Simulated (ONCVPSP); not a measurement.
# An ONCV potential for nickel, from input to tests

Aim: build the potential from the settings below, then test how well it stands in for the atom: other configurations, scattering, ghost states and the plane-wave cutoff that it needs.

The numbers are computed with ONCVPSP 4.0.1 (LDA (Perdew-Zunger), scalar-relativistic, spin-unpolarised reference atom).

## (1) The design

Typed settings, in words:

```
element                 : nickel (Ni, Z = 28)
type                    : optimised norm-conserving Vanderbilt (ONCV)
frozen core             : [Ne]
valence charge          : 18
reference configuration : 3s2 3p6 3d8 4s1.75 4p0.25
partial waves           : 3s+4s: rc 1.10 bohr, ncon 4, nbas 8, qcut 9.9 1/bohr, 2 projectors; 3p+4p: rc 1.50 bohr, ncon 4, nbas 7, qcut 10 1/bohr, 2 projectors; 3d: rc 1.10 bohr, ncon 4, nbas 9, qcut 16.2 1/bohr, local
local potential         : the d channel
core correction         : Teter function, fcfact 5.75, rcfact 1.65
```

## (2) Generation

Ni.dat

```
# ATOM AND REFERENCE CONFIGURATION
# atsym  z   nc   nv     iexc    psfile
  Ni 28.00    3    5        3      upf
#
#   n    l    f
    1    0    2.00
    2    0    2.00
    2    1    6.00
    3    0    2.00
    3    1    6.00
    3    2    8.00
    4    0    1.75
    4    1    0.25
#
# PSEUDOPOTENTIAL AND OPTIMIZATION
# lmax
    2
#
#   l,   rc,      ep,       ncon, nbas, qcut
    0    1.10    0.00    4    8    9.90
    1    1.50    0.00    4    7   10.00
    2    1.10    0.00    4    9   16.20
#
# LOCAL POTENTIAL
# lloc, lpopt,  rc(5),   dvloc0
    2    5    1.10    0.00
#
# VANDERBILT-KLEINMAN-BYLANDER PROJECTORs
# l, nproj, debl
    0    2    1.90
    1    2    2.80
    2    0    2.50
#
# MODEL CORE CHARGE
# icmod, fcfact, rcfact
    3    5.75    1.65
#
# LOG DERIVATIVE ANALYSIS
# epsh1, epsh2, depsh
   -6.00    5.00    0.04
#
# OUTPUT GRID
# rlmax, drl
    6.00    0.01
#
# TEST CONFIGURATIONS
# ncnf
    4
# nvcnf
#   n    l    f
    5
    3    0    2.00
    3    1    6.00
    3    2    8.00
    4    0    2.00
    4    1    0.00
#
    5
    3    0    2.00
    3    1    6.00
    3    2    8.00
    4    0    1.00
    4    1    0.00
#
    5
    3    0    2.00
    3    1    6.00
    3    2    8.00
    4    0    0.00
    4    1    0.00
#
    5
    3    0    2.00
    3    1    6.00
    3    2    9.00
    4    0    0.00
    4    1    0.00
#
```

Launch:

```bash
$ oncvpsp.x < Ni.dat > Ni.out
```

What the program wrote to Ni.out (without the consistency checks and plot data):

```text
ONCVPSP  (Optimized Norm-Conservinng Vanderbilt PSeudopotential)
scalar-relativistic version 4.0.1

#   n    l    f        energy (Ha)
    1    0    2.00    -3.0118521E+02
    2    0    2.00    -3.6026927E+01
    2    1    6.00    -3.1041069E+01
    3    0    2.00    -4.0800777E+00
    3    1    6.00    -2.6380216E+00
    3    2    8.00    -3.5473048E-01
    4    0    1.75    -2.2821660E-01
    4    1    0.25    -5.9345567E-02

Reference configufation results
  iterations    35
  all-electron total energy (Ha)   -1.51801425D+03

Begin loop to  construct optimized pseudo wave functions
and semi-local pseudopoentials for all angular momenta

Calculating optimized projector #   1

 for l=   0

    Fraction of norm inside rc  0.895351
    Optimizing pswf for qcut=   9.91 a_B^-1,  ecut=  49.14 Ha
    Residual kinetic energy error=  5.08D-05 Ha

    Energy error per electron        Cutoff
         Ha          eV             Ha
         0.01000     0.27211       30.18
         0.00100     0.02721       39.36
         0.00010     0.00272       46.79
         0.00001     0.00027      130.56

Calculating optimized projector #   2

 for l=   0

    Fraction of norm inside rc  0.030780
    Optimizing pswf for qcut=   9.91 a_B^-1,  ecut=  49.14 Ha
    Residual kinetic energy error=  1.71D-05 Ha

    Energy error per electron        Cutoff
         Ha          eV             Ha
         0.01000     0.27211       12.00
         0.00100     0.02721       33.44
         0.00010     0.00272       42.90
         0.00001     0.00027       53.44

Calculating optimized projector #   1

 for l=   1

    Fraction of norm inside rc  0.970053
    Optimizing pswf for qcut=   9.99 a_B^-1,  ecut=  49.91 Ha
    Residual kinetic energy error=  2.99D-07 Ha

    Energy error per electron        Cutoff
         Ha          eV             Ha
         0.01000     0.27211       28.01
         0.00100     0.02721       34.56
         0.00010     0.00272       40.02
         0.00001     0.00027       44.24

Calculating optimized projector #   2

 for l=   1

    Fraction of norm inside rc  0.024008
    Optimizing pswf for qcut=   9.99 a_B^-1,  ecut=  49.91 Ha
    Residual kinetic energy error=  6.35D-08 Ha

    Energy error per electron        Cutoff
         Ha          eV             Ha
         0.01000     0.27211       17.21
         0.00100     0.02721       26.14
         0.00010     0.00272       33.82
         0.00001     0.00027       40.11

Calculating optimized projector #   1

 for l=   2

    Fraction of norm inside rc  0.666740
    Optimizing pswf for qcut=  16.18 a_B^-1,  ecut= 130.92 Ha
    Residual kinetic energy error=  2.94D-07 Ha

    Energy error per electron        Cutoff
         Ha          eV             Ha
         0.01000     0.27211       75.00
         0.00100     0.02721       90.69
         0.00010     0.00272      103.25
         0.00001     0.00027      113.50

Construct Vanderbilt / Kleinmman-Bylander projectors

B matrix Hermiticity error, ll=   0
   1   2    4.3501E-04

  Orthonormal projector coefficients -7.2071E+01  1.6496E+01

B matrix Hermiticity error, ll=   1
   1   2    1.5709E-04

  Orthonormal projector coefficients  1.3266E+01 -2.8080E+00

Model core correction analysis
  based on d2Exc/dn_idn_j

d2excae - all-electron derivatives

   -4.137235D-02   -3.878449D-02   -2.914607D-02   -2.244180D-03
   -7.930986D-04
   -3.878453D-02   -3.730279D-02   -2.859281D-02   -2.718150D-03
   -9.362605D-04
   -2.914614D-02   -2.859285D-02   -2.601651D-02   -6.971401D-03
   -2.914229D-03
   -2.244203D-03   -2.718176D-03   -6.970304D-03   -2.979791D-02
   -2.360194D-02
   -7.932543D-04   -9.364764D-04   -2.913713D-03   -2.356609D-02
   -3.435056D-02

d2excps - pseudofunction derivatives with no core correction

   -4.586277D-02   -4.123141D-02   -3.307839D-02   -2.633552D-03
   -9.062325D-04
   -4.123160D-02   -3.952470D-02   -3.235503D-02   -2.859670D-03
   -9.978283D-04
   -3.307852D-02   -3.235507D-02   -2.865880D-02   -7.160301D-03
   -3.005369D-03
   -2.633645D-03   -2.859700D-03   -7.159205D-03   -2.982460D-02
   -2.360769D-02
   -9.063957D-04   -9.980440D-04   -3.004856D-03   -2.357182D-02
   -3.435409D-02

rms 2nd derivative error    2.037241E-03

rmatch, rhocmatch    0.3690   65.6971

Teter function model core charge with specified parameters

d2excps - pseudofunction derivatives with core correction

   -3.546343D-02   -3.445707D-02   -2.780819D-02   -1.998902D-03
   -7.219979D-04
   -3.445698D-02   -3.437086D-02   -2.817103D-02   -2.467692D-03
   -8.627774D-04
   -2.780809D-02   -2.817102D-02   -2.520191D-02   -6.858658D-03
   -2.896114D-03
   -1.998906D-03   -2.467706D-03   -6.857553D-03   -2.978477D-02
   -2.359670D-02
   -7.221446D-04   -8.629867D-04   -2.895596D-03   -2.356083D-02
   -3.435045D-02

rms 2nd derivative error    1.853197E-03

Pseudoatom total energy -169.511645

Diagnostic tests using Vanderbilt-Kleinman-Bylander pseudopotentials
  1 or more projectors used as specified by nproj input data

   l    rcore       rmatch      e in        delta e   norm test  slope test

   0   1.1027788   1.1362616  -4.0800777  -0.0000002   1.0001596   1.0001598
   0   1.1027788   1.1362616  -0.2282166   0.0000090   1.0000766   1.0000662

   1   1.5051626   1.5508626  -2.6380216  -0.0000026   1.0002149   1.0002061
   1   1.5051626   1.5508626  -0.0593456   0.0000022   1.0000363   1.0000321

   2   1.1027788   1.1362616  -0.3547305  -0.0000030   0.9999988   1.0000092

 Testing for bound ghosts
   n   l    E NL Schr. Eq   E Basis Diag.   E Cutoff

       0                      -67.694470    216.64  WARNING - GHOST(-)
   1   0       -4.080078       -4.080063    216.64
   2   0       -0.228208        0.050817    216.64

   2   1       -2.638024       -2.637873     99.11
   3   1       -0.059343        0.090926     99.11

 Testing for highly-localized positive-energy ghosts
       l    <radius>/rc     E Basis Diag.   E Cutoff

Test configuration 0

   n   l     f        eae           eps        diff
   1   0  2.0000 -301.18521211
   2   0  2.0000  -36.02692684
   2   1  6.0000  -31.04106868
   3   0  2.0000   -4.08007773   -4.08007795   -2.22D-07
   3   1  6.0000   -2.63802158   -2.63802419   -2.61D-06
   3   2  8.0000   -0.35473048   -0.35473353   -3.04D-06
   4   0  1.7500   -0.22821660   -0.22820761    8.99D-06
   4   1  0.2500   -0.05934557   -0.05934332    2.25D-06

    Total energies and differences
      AE_ref= -1.51801425D+03  AE_tst= -1.51801425D+03  dif=  0.00D+00
      PS_ref= -1.69511645D+02  PS_tst= -1.69511645D+02  dif= -2.27D-13
      PSP excitation error=  2.27D-13

Test configuration 1

   n   l     f        eae           eps        diff
   1   0  2.0000 -301.16582000
   2   0  2.0000  -36.00848393
   2   1  6.0000  -31.02256748
   3   0  2.0000   -4.06073541   -4.06074915   -1.37D-05
   3   1  6.0000   -2.61863868   -2.61864311   -4.44D-06
   3   2  8.0000   -0.33581159   -0.33579891    1.27D-05
   4   0  2.0000   -0.21557293   -0.21556734    5.60D-06

    Total energies and differences
      AE_ref= -1.51801425D+03  AE_tst= -1.51805612D+03  dif= -4.19D-02
      PS_ref= -1.69511645D+02  PS_tst= -1.69553512D+02  dif= -4.19D-02
      PSP excitation error=  4.31D-06

Test configuration 2

   n   l     f        eae           eps        diff
   1   0  2.0000 -301.50534116
   2   0  2.0000  -36.34081074
   2   1  6.0000  -31.35551859
   3   0  2.0000   -4.39845196   -4.39822888    2.23D-04
   3   1  6.0000   -2.95674424   -2.95665785    8.64D-05
   3   2  8.0000   -0.67107991   -0.67115227   -7.24D-05
   4   0  1.0000   -0.49657361   -0.49653131    4.23D-05

    Total energies and differences
      AE_ref= -1.51801425D+03  AE_tst= -1.51770330D+03  dif=  3.11D-01
      PS_ref= -1.69511645D+02  PS_tst= -1.69200665D+02  dif=  3.11D-01
      PSP excitation error= -2.29D-05

Test configuration 3

psatom: WARNING lschvkbb convergence error n,l,iter=   3   1   4
ea(ii),et,emin,emax -6.404127E-02 -7.044540E-02 -7.044540E-02 -7.044540E-02
run_config: WARNING for fully non-local PS atom, stg. 1
 WARNING no output for configuration 4

Test configuration 4

   n   l     f        eae           eps        diff
   1   0  2.0000 -301.29203200
   2   0  2.0000  -36.10362178
   2   1  6.0000  -31.12077671
   3   0  2.0000   -4.18448969   -4.18204414    2.45D-03
   3   1  6.0000   -2.74812821   -2.74679046    1.34D-03
   3   2  9.0000   -0.48875897   -0.48821396    5.45D-04

    Total energies and differences
      AE_ref= -1.51801425D+03  AE_tst= -1.51781495D+03  dif=  1.99D-01
      PS_ref= -1.69511645D+02  PS_tst= -1.69312172D+02  dif=  1.99D-01
      PSP excitation error= -1.71D-04
```

It took 3.8 s on 1 thread, shared host.

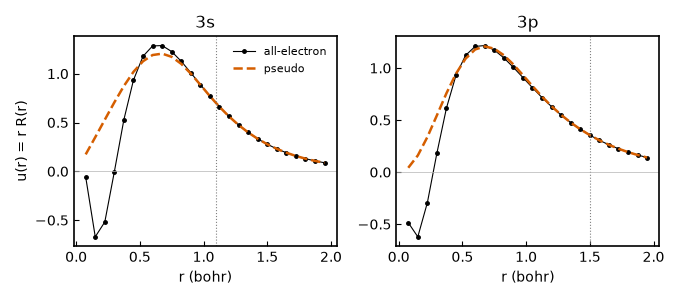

Bound waves of the atom and their pseudo partners (3s, 3p), with the matching radii dotted. The curves join 26 sampled radii, too few to resolve the innermost nodes.

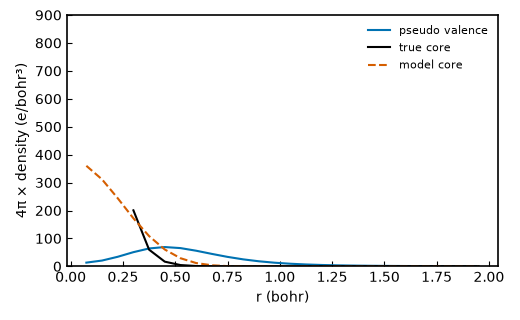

Valence density, true core and model core. The true core is left out near the nucleus, where the program caps it.

## (3) Transferability, from the output's test configurations

1 test gave no usable energy difference (3s2 3p6 3d8 4s0 4p0).

Excitation and ionisation energies from 3s2 3p6 3d8 4s1.75 4p0.25, with the error of the potential.

| valence configuration | charge | ΔE all-electron (eV) | error AE − PS (meV) |
| --- | --- | --- | --- |
| 3s2 3p6 3d8 4s2 4p0 | 0 | -1.139 | +0.1 |
| 3s2 3p6 3d8 4s1 4p0 | +1 | 8.462 | -0.6 |
| 3s2 3p6 3d9 4s0 4p0 | +1 | 5.423 | -4.7 |

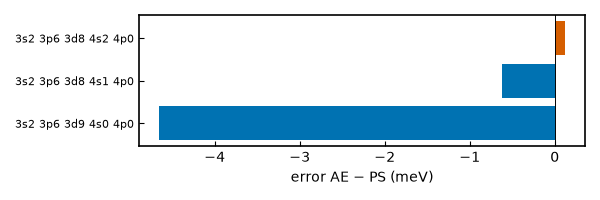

Error of the potential in each test configuration.

## (4) Scattering by logarithmic derivatives

Taken from the files of the generation run. The phase is arctan(r·R′/R) of the radial function R, unwrapped, with energies in Ha. A pole is an energy at which the radial function vanishes at the test radius. The pseudo phase is shifted by a multiple of π to meet the all-electron one at the reference energy. Levels narrower than the energy grid can be missing from the poles. The last column is the largest difference on the grid between −0.5 and +0.5 Ha.

| channel | radius (bohr) | reference (Ha) | poles AE | poles PS | window around the reference with phases within 0.05 rad (Ha) | largest difference near zero (rad) |
| --- | --- | --- | --- | --- | --- | --- |
| s | 1.12 | -0.23 | -2.70 | -2.70 | below 4.3 | 0.000 |
| p | 1.52 | -0.06 | -2.38 | -2.38 | the whole range | 0.000 |
| d | 1.12 | -0.35 | 1.24 | 1.33 | below 2.8 | 0.005 |

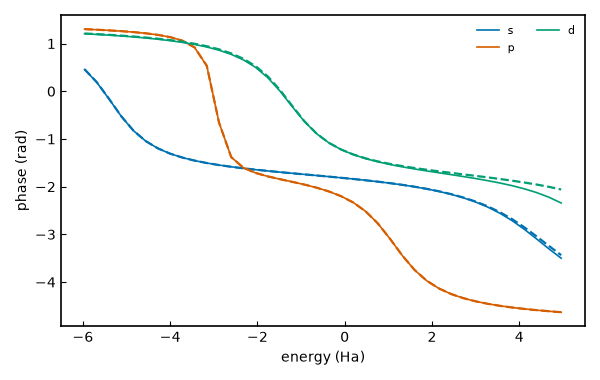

All-electron (solid) and pseudo (dashed) phases against energy.

## (5) Convergence and ghost test

Read off the output, the cutoffs (Ha) at which the residual kinetic energy of the hardest occupied pseudo-wave falls to 1 and 0.1 mHa per electron: 91 Ha and 103 Ha.

The program's own ghost test: GHOST(-) flagged for s at -1842.1 eV; no localised positive-energy state flagged.

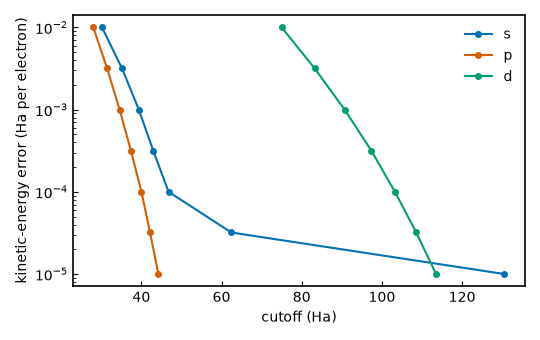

Convergence profile of the first projector's wave in each channel.

## (6) What came out

| quantity | value |
| --- | --- |
| cutoffs for 1 and 0.1 mHa per electron, occupied waves | 91 Ha and 103 Ha |
| bound ghosts | s at -1842.06 eV |
| GHOST(+) flags | none at low energy |
| largest test error (AE − PS) | -4.7 meV, for 3s2 3p6 3d9 4s0 4p0 (1 test unsolved) |
| largest phase difference near zero energy, channels read | 0.005 rad |
| rms error of d²Exc/dn², without and with the model core | 2.04 and 1.85 mHa |

It has a bound ghost (s), a state that the atom doesn't have, and that rules the file out. The worst unpolarised test, 3s2 3p6 3d9 4s0 4p0, is off by 4.7 meV on 5.4 eV; by total energies transferability rates as very good where solved. Atomic tests can pass in spite of a ghost, since they solve only for the levels asked. Of the tests 1 gave no usable energy difference, which is a warning in itself. By its cutoff, 91 Ha for the looser tolerance, it is very hard. At the looser tolerance the 3d wave is the slowest; 3s needs 39 Ha. Near zero energy the phases of the channels with partial waves agree within 0.005 rad. All of this concerns the isolated atom, not yet a solid.
